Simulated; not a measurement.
Molecular dynamics of SiH₃SBrF₂ (part 1 of 5)

SiH₃SBrF₂, computed with RHF/def2-SVP.

It belongs to a series of runs on one base structure; here: dynamics from the highest image of the converged band. Figures and captions count atoms from 1; the log counts them from 0 in places.

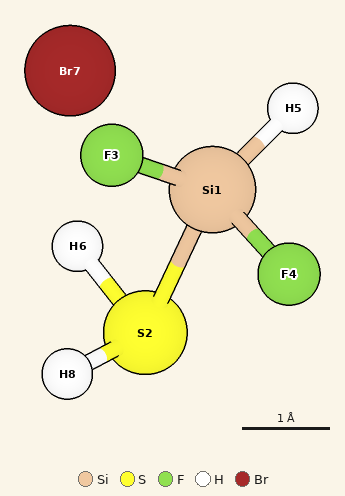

Figure 1. The structure as given in the input (ball-and-stick view, seen at a tilt; atoms are numbered from 1 in the order of the input).

### Key numbers

| quantity | value |
| --- | --- |
| outcome | finished |
| mean temperature over the second half | 401 K |
| trajectory | 200 steps, 100 fs |
| ensemble | nve |
| temperature in the input | 100.0 K |
| time step | 0.5 fs |
| potential energy (last step) | −94122.5573 eV |
| mean-field energy (last step) | −94122.5573 eV |
| largest force (length of the vector) (last step) | 2.683 eV/Å |
| hardware | 2 threads of Intel Xeon (Granite Rapids), 16 GiB of memory available, shared host |
| wall time | 3 min (CPU time 5.7 min) |
| peak memory | 0.28 GiB |

So short a trajectory is not equilibrated.

### Input
```yaml
crystal:
  periodic: [false, false, false]
  atoms:
    - { symbol: Si, position_ang: [-0.71705, -0.522949, -0.200544] }
    - { symbol: S, position_ang: [0.385648, 0.898597, 1.193106] }
    - { symbol: F, position_ang: [0.285551, -1.676994, -0.604658] }
    - { symbol: F, position_ang: [-1.567601, -1.224485, 0.967756] }
    - { symbol: H, position_ang: [-1.692004, 0.047756, -1.096042] }
    - { symbol: H, position_ang: [1.106516, 1.336274, 0.046623] }
    - { symbol: Br, position_ang: [0.949928, 1.15085, -1.974399] }
    - { symbol: H, position_ang: [1.248914, -0.009048, 1.668259] }
basis:
  gaussian: { orbitals: def2-SVP }
hamiltonian:
  xc: hf
md:
  timestep: 0.5
  n_steps: 200
  ensemble: nve
  temperature: 100.0
  initial_velocities: maxwell_boltzmann
  seed: 9806
```

Launch command:
```bash
dft run input.yaml --threads 2 --pin off --max-ram 3072MiB --backend cpu --events-out ev --progress --plain --runs-dir out
```

### The program's output
```
Engine: dft, x86_64-unknown-linux-gnu
Functional definition: HF
  exchange = exact_x
  correlation = 0
1114 factors; integrals over basis functions are off by at most 3.7e-4 eV
mean field evaluation 1: about -94118.2286 eV, gradient 3.8e1 eV
mean field evaluation 2: about -94118.2555 eV, gradient 3.8e1 eV
mean field evaluation 4: about -94121.5596 eV, gradient 2.6e0 eV
mean field evaluation 8: about -94121.5920 eV, gradient 2.6e-4 eV
mean field -94121.59198694 eV, -3458.9047076137 hartree, gradient 2.1e-5 eV, S^2 0.000000; 0 other end points of the search recorded, 0 dependent functions left out
the calculation of the forces begins
reference -94121.59198694 eV, -3458.9047076137 hartree; 43, 43 occupied and 68, 68 virtual orbitals, 1114 factors
md step     0: t =     0.00 fs  T =   100.0 K  F+E_penalty+E_count = -94121.59198694 eV  E_kin = 0.077556 eV  conserved = -94121.51443094 eV  (35 SCF iters)
these checks for a lower state are left out or cut short: starts, cluster_reference, orbital_swaps, neighbouring_geometries, increment
1114 factors; integrals over basis functions are off by at most 3.7e-4 eV
mean field evaluation 16: about -94121.5909 eV, gradient 9.9e-6 eV
mean field -94121.59094810 eV, -3458.9046694369 hartree, gradient 1.1e-5 eV, S^2 0.000000; 0 other end points of the search recorded, 0 dependent functions left out
the calculation of the forces begins
reference -94121.59094810 eV, -3458.9046694369 hartree; 43, 43 occupied and 68, 68 virtual orbitals, 1114 factors
md step     1: t =     0.50 fs  T =    98.7 K  F+E_penalty+E_count = -94121.59094810 eV  E_kin = 0.076530 eV  conserved = -94121.51441808 eV  (27 SCF iters)
[... from here on the SCF iterations and repeated set-up lines of each step are left out, up to the last step ...]
md step     2: t =     1.00 fs  T =    94.9 K  F+E_penalty+E_count = -94121.58801431 eV  E_kin = 0.073631 eV  conserved = -94121.51438362 eV  (27 SCF iters)
md step     3: t =     1.50 fs  T =    89.5 K  F+E_penalty+E_count = -94121.58372355 eV  E_kin = 0.069388 eV  conserved = -94121.51433588 eV  (26 SCF iters)
md step     4: t =     2.00 fs  T =    83.2 K  F+E_penalty+E_count = -94121.57882127 eV  E_kin = 0.064534 eV  conserved = -94121.51428706 eV  (26 SCF iters)
md step     5: t =     2.50 fs  T =    77.1 K  F+E_penalty+E_count = -94121.57407099 eV  E_kin = 0.059821 eV  conserved = -94121.51424950 eV  (26 SCF iters)
md step     6: t =     3.00 fs  T =    72.0 K  F+E_penalty+E_count = -94121.57006245 eV  E_kin = 0.055831 eV  conserved = -94121.51423167 eV  (26 SCF iters)
md step     7: t =     3.50 fs  T =    68.1 K  F+E_penalty+E_count = -94121.56707910 eV  E_kin = 0.052844 eV  conserved = -94121.51423555 eV  (26 SCF iters)
md step     8: t =     4.00 fs  T =    65.5 K  F+E_penalty+E_count = -94121.56506656 eV  E_kin = 0.050810 eV  conserved = -94121.51425624 eV  (27 SCF iters)
md step     9: t =     4.50 fs  T =    63.7 K  F+E_penalty+E_count = -94121.56370675 eV  E_kin = 0.049422 eV  conserved = -94121.51428432 eV  (27 SCF iters)
md step    10: t =     5.00 fs  T =    62.2 K  F+E_penalty+E_count = -94121.56256321 eV  E_kin = 0.048254 eV  conserved = -94121.51430943 eV  (27 SCF iters)
md step    11: t =     5.50 fs  T =    60.5 K  F+E_penalty+E_count = -94121.56124203 eV  E_kin = 0.046919 eV  conserved = -94121.51432352 eV  (27 SCF iters)
md step    12: t =     6.00 fs  T =    58.3 K  F+E_penalty+E_count = -94121.55951694 eV  E_kin = 0.045194 eV  conserved = -94121.51432307 eV  (27 SCF iters)
md step    13: t =     6.50 fs  T =    55.5 K  F+E_penalty+E_count = -94121.55738737 eV  E_kin = 0.043078 eV  conserved = -94121.51430960 eV  (27 SCF iters)
md step    14: t =     7.00 fs  T =    52.6 K  F+E_penalty+E_count = -94121.55506353 eV  E_kin = 0.040776 eV  conserved = -94121.51428732 eV  (28 SCF iters)
md step    15: t =     7.50 fs  T =    49.8 K  F+E_penalty+E_count = -94121.55289793 eV  E_kin = 0.038635 eV  conserved = -94121.51426264 eV  (27 SCF iters)
md step    16: t =     8.00 fs  T =    47.8 K  F+E_penalty+E_count = -94121.55128433 eV  E_kin = 0.037042 eV  conserved = -94121.51424212 eV  (27 SCF iters)
md step    17: t =     8.50 fs  T =    46.8 K  F+E_penalty+E_count = -94121.55055249 eV  E_kin = 0.036321 eV  conserved = -94121.51423128 eV  (27 SCF iters)
md step    18: t =     9.00 fs  T =    47.3 K  F+E_penalty+E_count = -94121.55088040 eV  E_kin = 0.036647 eV  conserved = -94121.51423323 eV  (27 SCF iters)
md step    19: t =     9.50 fs  T =    49.0 K  F+E_penalty+E_count = -94121.55224272 eV  E_kin = 0.037994 eV  conserved = -94121.51424856 eV  (27 SCF iters)
md step    20: t =    10.00 fs  T =    51.7 K  F+E_penalty+E_count = -94121.55440500 eV  E_kin = 0.040131 eV  conserved = -94121.51427425 eV  (27 SCF iters)
md step    21: t =    10.50 fs  T =    55.0 K  F+E_penalty+E_count = -94121.55697003 eV  E_kin = 0.042665 eV  conserved = -94121.51430465 eV  (27 SCF iters)
md step    22: t =    11.00 fs  T =    58.2 K  F+E_penalty+E_count = -94121.55946814 eV  E_kin = 0.045135 eV  conserved = -94121.51433267 eV  (27 SCF iters)
md step    23: t =    11.50 fs  T =    60.8 K  F+E_penalty+E_count = -94121.56147249 eV  E_kin = 0.047122 eV  conserved = -94121.51435062 eV  (28 SCF iters)
md step    24: t =    12.00 fs  T =    62.4 K  F+E_penalty+E_count = -94121.56271320 eV  E_kin = 0.048360 eV  conserved = -94121.51435354 eV  (27 SCF iters)
md step    25: t =    12.50 fs  T =    62.9 K  F+E_penalty+E_count = -94121.56315238 eV  E_kin = 0.048811 eV  conserved = -94121.51434103 eV  (36 SCF iters)
md step    26: t =    13.00 fs  T =    62.8 K  F+E_penalty+E_count = -94121.56299118 eV  E_kin = 0.048674 eV  conserved = -94121.51431762 eV  (27 SCF iters)
md step    27: t =    13.50 fs  T =    62.3 K  F+E_penalty+E_count = -94121.56259832 eV  E_kin = 0.048306 eV  conserved = -94121.51429195 eV  (26 SCF iters)
md step    28: t =    14.00 fs  T =    62.0 K  F+E_penalty+E_count = -94121.56237527 eV  E_kin = 0.048101 eV  conserved = -94121.51427399 eV  (26 SCF iters)
md step    29: t =    14.50 fs  T =    62.3 K  F+E_penalty+E_count = -94121.56260227 eV  E_kin = 0.048331 eV  conserved = -94121.51427122 eV  (27 SCF iters)
md step    30: t =    15.00 fs  T =    63.2 K  F+E_penalty+E_count = -94121.56332269 eV  E_kin = 0.049037 eV  conserved = -94121.51428566 eV  (26 SCF iters)
md step    31: t =    15.50 fs  T =    64.5 K  F+E_penalty+E_count = -94121.56431214 eV  E_kin = 0.049999 eV  conserved = -94121.51431291 eV  (28 SCF iters)
md step    32: t =    16.00 fs  T =    65.5 K  F+E_penalty+E_count = -94121.56514584 eV  E_kin = 0.050802 eV  conserved = -94121.51434390 eV  (28 SCF iters)
md step    33: t =    16.50 fs  T =    65.7 K  F+E_penalty+E_count = -94121.56533804 eV  E_kin = 0.050970 eV  conserved = -94121.51436845 eV  (27 SCF iters)
md step    34: t =    17.00 fs  T =    64.6 K  F+E_penalty+E_count = -94121.56450059 eV  E_kin = 0.050122 eV  conserved = -94121.51437873 eV  (27 SCF iters)
md step    35: t =    17.50 fs  T =    62.0 K  F+E_penalty+E_count = -94121.56246610 eV  E_kin = 0.048095 eV  conserved = -94121.51437134 eV  (28 SCF iters)
md step    36: t =    18.00 fs  T =    58.0 K  F+E_penalty+E_count = -94121.55934200 eV  E_kin = 0.044994 eV  conserved = -94121.51434816 eV  (28 SCF iters)
md step    37: t =    18.50 fs  T =    53.1 K  F+E_penalty+E_count = -94121.55548728 eV  E_kin = 0.041173 eV  conserved = -94121.51431443 eV  (28 SCF iters)
md step    38: t =    19.00 fs  T =    47.9 K  F+E_penalty+E_count = -94121.55143143 eV  E_kin = 0.037154 eV  conserved = -94121.51427726 eV  (28 SCF iters)
md step    39: t =    19.50 fs  T =    43.2 K  F+E_penalty+E_count = -94121.54776188 eV  E_kin = 0.033518 eV  conserved = -94121.51424390 eV  (26 SCF iters)
md step    40: t =    20.00 fs  T =    39.7 K  F+E_penalty+E_count = -94121.54500832 eV  E_kin = 0.030788 eV  conserved = -94121.51422040 eV  (26 SCF iters)
md step    41: t =    20.50 fs  T =    37.8 K  F+E_penalty+E_count = -94121.54354505 eV  E_kin = 0.029334 eV  conserved = -94121.51421085 eV  (26 SCF iters)
md step    42: t =    21.00 fs  T =    37.8 K  F+E_penalty+E_count = -94121.54352477 eV  E_kin = 0.029308 eV  conserved = -94121.51421684 eV  (28 SCF iters)
md step    43: t =    21.50 fs  T =    39.5 K  F+E_penalty+E_count = -94121.54485221 eV  E_kin = 0.030615 eV  conserved = -94121.51423749 eV  (28 SCF iters)
md step    44: t =    22.00 fs  T =    42.5 K  F+E_penalty+E_count = -94121.54720048 eV  E_kin = 0.032931 eV  conserved = -94121.51426903 eV  (27 SCF iters)
md step    45: t =    22.50 fs  T =    46.1 K  F+E_penalty+E_count = -94121.55007178 eV  E_kin = 0.035766 eV  conserved = -94121.51430533 eV  (29 SCF iters)
md step    46: t =    23.00 fs  T =    49.7 K  F+E_penalty+E_count = -94121.55289582 eV  E_kin = 0.038557 eV  conserved = -94121.51433872 eV  (27 SCF iters)
md step    47: t =    23.50 fs  T =    52.6 K  F+E_penalty+E_count = -94121.55515124 eV  E_kin = 0.040789 eV  conserved = -94121.51436179 eV  (28 SCF iters)
md step    48: t =    24.00 fs  T =    54.3 K  F+E_penalty+E_count = -94121.55648289 eV  E_kin = 0.042114 eV  conserved = -94121.51436892 eV  (28 SCF iters)
md step    49: t =    24.50 fs  T =    54.7 K  F+E_penalty+E_count = -94121.55678404 eV  E_kin = 0.042425 eV  conserved = -94121.51435916 eV  (28 SCF iters)
md step    50: t =    25.00 fs  T =    54.0 K  F+E_penalty+E_count = -94121.55621029 eV  E_kin = 0.041874 eV  conserved = -94121.51433656 eV  (28 SCF iters)
md step    51: t =    25.50 fs  T =    52.6 K  F+E_penalty+E_count = -94121.55511547 eV  E_kin = 0.040806 eV  conserved = -94121.51430928 eV  (27 SCF iters)
md step    52: t =    26.00 fs  T =    51.1 K  F+E_penalty+E_count = -94121.55392468 eV  E_kin = 0.039638 eV  conserved = -94121.51428677 eV  (36 SCF iters)
md step    53: t =    26.50 fs  T =    49.9 K  F+E_penalty+E_count = -94121.55298844 eV  E_kin = 0.038712 eV  conserved = -94121.51427626 eV  (26 SCF iters)
md step    54: t =    27.00 fs  T =    49.2 K  F+E_penalty+E_count = -94121.55247187 eV  E_kin = 0.038192 eV  conserved = -94121.51428001 eV  (26 SCF iters)
md step    55: t =    27.50 fs  T =    49.0 K  F+E_penalty+E_count = -94121.55231923 eV  E_kin = 0.038024 eV  conserved = -94121.51429488 eV  (26 SCF iters)
md step    56: t =    28.00 fs  T =    49.0 K  F+E_penalty+E_count = -94121.55230092 eV  E_kin = 0.037987 eV  conserved = -94121.51431416 eV  (27 SCF iters)
md step    57: t =    28.50 fs  T =    48.7 K  F+E_penalty+E_count = -94121.55211639 eV  E_kin = 0.037786 eV  conserved = -94121.51433048 eV  (28 SCF iters)
md step    58: t =    29.00 fs  T =    47.9 K  F+E_penalty+E_count = -94121.55150783 eV  E_kin = 0.037169 eV  conserved = -94121.51433853 eV  (27 SCF iters)
md step    59: t =    29.50 fs  T =    46.4 K  F+E_penalty+E_count = -94121.55034325 eV  E_kin = 0.036007 eV  conserved = -94121.51433621 eV  (27 SCF iters)
md step    60: t =    30.00 fs  T =    44.3 K  F+E_penalty+E_count = -94121.54864810 eV  E_kin = 0.034323 eV  conserved = -94121.51432541 eV  (27 SCF iters)
md step    61: t =    30.50 fs  T =    41.6 K  F+E_penalty+E_count = -94121.54658208 eV  E_kin = 0.032272 eV  conserved = -94121.51430966 eV  (27 SCF iters)
md step    62: t =    31.00 fs  T =    38.8 K  F+E_penalty+E_count = -94121.54438170 eV  E_kin = 0.030088 eV  conserved = -94121.51429345 eV  (28 SCF iters)
md step    63: t =    31.50 fs  T =    36.1 K  F+E_penalty+E_count = -94121.54228835 eV  E_kin = 0.028007 eV  conserved = -94121.51428128 eV  (27 SCF iters)
md step    64: t =    32.00 fs  T =    33.8 K  F+E_penalty+E_count = -94121.54048206 eV  E_kin = 0.026206 eV  conserved = -94121.51427571 eV  (27 SCF iters)
md step    65: t =    32.50 fs  T =    31.9 K  F+E_penalty+E_count = -94121.53903935 eV  E_kin = 0.024762 eV  conserved = -94121.51427755 eV  (28 SCF iters)
md step    66: t =    33.00 fs  T =    30.5 K  F+E_penalty+E_count = -94121.53792087 eV  E_kin = 0.023635 eV  conserved = -94121.51428561 eV  (28 SCF iters)
md step    67: t =    33.50 fs  T =    29.3 K  F+E_penalty+E_count = -94121.53699166 eV  E_kin = 0.022695 eV  conserved = -94121.51429689 eV  (28 SCF iters)
md step    68: t =    34.00 fs  T =    28.1 K  F+E_penalty+E_count = -94121.53607015 eV  E_kin = 0.021763 eV  conserved = -94121.51430707 eV  (28 SCF iters)
md step    69: t =    34.50 fs  T =    26.7 K  F+E_penalty+E_count = -94121.53499663 eV  E_kin = 0.020685 eV  conserved = -94121.51431157 eV  (27 SCF iters)
md step    70: t =    35.00 fs  T =    25.0 K  F+E_penalty+E_count = -94121.53370610 eV  E_kin = 0.019399 eV  conserved = -94121.51430684 eV  (28 SCF iters)
md step    71: t =    35.50 fs  T =    23.2 K  F+E_penalty+E_count = -94121.53228445 eV  E_kin = 0.017993 eV  conserved = -94121.51429112 eV  (28 SCF iters)
md step    72: t =    36.00 fs  T =    21.6 K  F+E_penalty+E_count = -94121.53098831 eV  E_kin = 0.016721 eV  conserved = -94121.51426682 eV  (26 SCF iters)
md step    73: t =    36.50 fs  T =    20.6 K  F+E_penalty+E_count = -94121.53020704 eV  E_kin = 0.015967 eV  conserved = -94121.51423986 eV  (28 SCF iters)
md step    74: t =    37.00 fs  T =    20.8 K  F+E_penalty+E_count = -94121.53036724 eV  E_kin = 0.016148 eV  conserved = -94121.51421881 eV  (26 SCF iters)
md step    75: t =    37.50 fs  T =    22.7 K  F+E_penalty+E_count = -94121.53179845 eV  E_kin = 0.017586 eV  conserved = -94121.51421207 eV  (27 SCF iters)
md step    76: t =    38.00 fs  T =    26.3 K  F+E_penalty+E_count = -94121.53460270 eV  E_kin = 0.020378 eV  conserved = -94121.51422466 eV  (28 SCF iters)
md step    77: t =    38.50 fs  T =    31.4 K  F+E_penalty+E_count = -94121.53857868 eV  E_kin = 0.024323 eV  conserved = -94121.51425568 eV  (28 SCF iters)
md step    78: t =    39.00 fs  T =    37.3 K  F+E_penalty+E_count = -94121.54323691 eV  E_kin = 0.028939 eV  conserved = -94121.51429819 eV  (27 SCF iters)
md step    79: t =    39.50 fs  T =    43.3 K  F+E_penalty+E_count = -94121.54790789 eV  E_kin = 0.033566 eV  conserved = -94121.51434157 eV  (36 SCF iters)
md step    80: t =    40.00 fs  T =    48.4 K  F+E_penalty+E_count = -94121.55190839 eV  E_kin = 0.037533 eV  conserved = -94121.51437502 eV  (27 SCF iters)
md step    81: t =    40.50 fs  T =    52.0 K  F+E_penalty+E_count = -94121.55470975 eV  E_kin = 0.040319 eV  conserved = -94121.51439112 eV  (27 SCF iters)
md step    82: t =    41.00 fs  T =    53.7 K  F+E_penalty+E_count = -94121.55605513 eV  E_kin = 0.041668 eV  conserved = -94121.51438750 eV  (27 SCF iters)
md step    83: t =    41.50 fs  T =    53.7 K  F+E_penalty+E_count = -94121.55599779 eV  E_kin = 0.041630 eV  conserved = -94121.51436744 eV  (28 SCF iters)
md step    84: t =    42.00 fs  T =    52.2 K  F+E_penalty+E_count = -94121.55485725 eV  E_kin = 0.040520 eV  conserved = -94121.51433683 eV  (28 SCF iters)
md step    85: t =    42.50 fs  T =    50.1 K  F+E_penalty+E_count = -94121.55312077 eV  E_kin = 0.038817 eV  conserved = -94121.51430378 eV  (28 SCF iters)
md step    86: t =    43.00 fs  T =    47.8 K  F+E_penalty+E_count = -94121.55131637 eV  E_kin = 0.037040 eV  conserved = -94121.51427591 eV  (28 SCF iters)
md step    87: t =    43.50 fs  T =    45.9 K  F+E_penalty+E_count = -94121.54989079 eV  E_kin = 0.035632 eV  conserved = -94121.51425910 eV  (28 SCF iters)
md step    88: t =    44.00 fs  T =    44.9 K  F+E_penalty+E_count = -94121.54911512 eV  E_kin = 0.034859 eV  conserved = -94121.51425652 eV  (27 SCF iters)
md step    89: t =    44.50 fs  T =    44.8 K  F+E_penalty+E_count = -94121.54903356 eV  E_kin = 0.034765 eV  conserved = -94121.51426821 eV  (27 SCF iters)
md step    90: t =    45.00 fs  T =    45.4 K  F+E_penalty+E_count = -94121.54946314 eV  E_kin = 0.035172 eV  conserved = -94121.51429108 eV  (28 SCF iters)
md step    91: t =    45.50 fs  T =    46.1 K  F+E_penalty+E_count = -94121.55004512 eV  E_kin = 0.035726 eV  conserved = -94121.51431908 eV  (26 SCF iters)
md step    92: t =    46.00 fs  T =    46.4 K  F+E_penalty+E_count = -94121.55034091 eV  E_kin = 0.035996 eV  conserved = -94121.51434453 eV  (26 SCF iters)
md step    93: t =    46.50 fs  T =    45.9 K  F+E_penalty+E_count = -94121.54995451 eV  E_kin = 0.035595 eV  conserved = -94121.51435964 eV  (27 SCF iters)
md step    94: t =    47.00 fs  T =    44.2 K  F+E_penalty+E_count = -94121.54865447 eV  E_kin = 0.034296 eV  conserved = -94121.51435893 eV  (27 SCF iters)
md step    95: t =    47.50 fs  T =    41.4 K  F+E_penalty+E_count = -94121.54645992 eV  E_kin = 0.032119 eV  conserved = -94121.51434065 eV  (26 SCF iters)
md step    96: t =    48.00 fs  T =    37.8 K  F+E_penalty+E_count = -94121.54366150 eV  E_kin = 0.029353 eV  conserved = -94121.51430890 eV  (27 SCF iters)
md step    97: t =    48.50 fs  T =    34.1 K  F+E_penalty+E_count = -94121.54075716 eV  E_kin = 0.026485 eV  conserved = -94121.51427242 eV  (27 SCF iters)
md step    98: t =    49.00 fs  T =    31.0 K  F+E_penalty+E_count = -94121.53831541 eV  E_kin = 0.024073 eV  conserved = -94121.51424219 eV  (27 SCF iters)
md step    99: t =    49.50 fs  T =    29.1 K  F+E_penalty+E_count = -94121.53680495 eV  E_kin = 0.022577 eV  conserved = -94121.51422760 eV  (27 SCF iters)
md step   100: t =    50.00 fs  T =    28.6 K  F+E_penalty+E_count = -94121.53644998 eV  E_kin = 0.022217 eV  conserved = -94121.51423286 eV  (28 SCF iters)
md step   101: t =    50.50 fs  T =    29.5 K  F+E_penalty+E_count = -94121.53716572 eV  E_kin = 0.022910 eV  conserved = -94121.51425535 eV  (28 SCF iters)
md step   102: t =    51.00 fs  T =    31.3 K  F+E_penalty+E_count = -94121.53859912 eV  E_kin = 0.024313 eV  conserved = -94121.51428660 eV  (27 SCF iters)
md step   103: t =    51.50 fs  T =    33.5 K  F+E_penalty+E_count = -94121.54025845 eV  E_kin = 0.025943 eV  conserved = -94121.51431585 eV  (28 SCF iters)
md step   104: t =    52.00 fs  T =    35.3 K  F+E_penalty+E_count = -94121.54168060 eV  E_kin = 0.027347 eV  conserved = -94121.51433382 eV  (28 SCF iters)
md step   105: t =    52.50 fs  T =    36.4 K  F+E_penalty+E_count = -94121.54257628 eV  E_kin = 0.028241 eV  conserved = -94121.51433570 eV  (28 SCF iters)
md step   106: t =    53.00 fs  T =    36.9 K  F+E_penalty+E_count = -94121.54290710 eV  E_kin = 0.028585 eV  conserved = -94121.51432183 eV  (37 SCF iters)
md step   107: t =    53.50 fs  T =    36.9 K  F+E_penalty+E_count = -94121.54287985 eV  E_kin = 0.028582 eV  conserved = -94121.51429765 eV  (28 SCF iters)
md step   108: t =    54.00 fs  T =    36.9 K  F+E_penalty+E_count = -94121.54286718 eV  E_kin = 0.028596 eV  conserved = -94121.51427074 eV  (28 SCF iters)
md step   109: t =    54.50 fs  T =    37.4 K  F+E_penalty+E_count = -94121.54328814 eV  E_kin = 0.029039 eV  conserved = -94121.51424909 eV  (28 SCF iters)
md step   110: t =    55.00 fs  T =    39.0 K  F+E_penalty+E_count = -94121.54448102 eV  E_kin = 0.030242 eV  conserved = -94121.51423919 eV  (28 SCF iters)
```
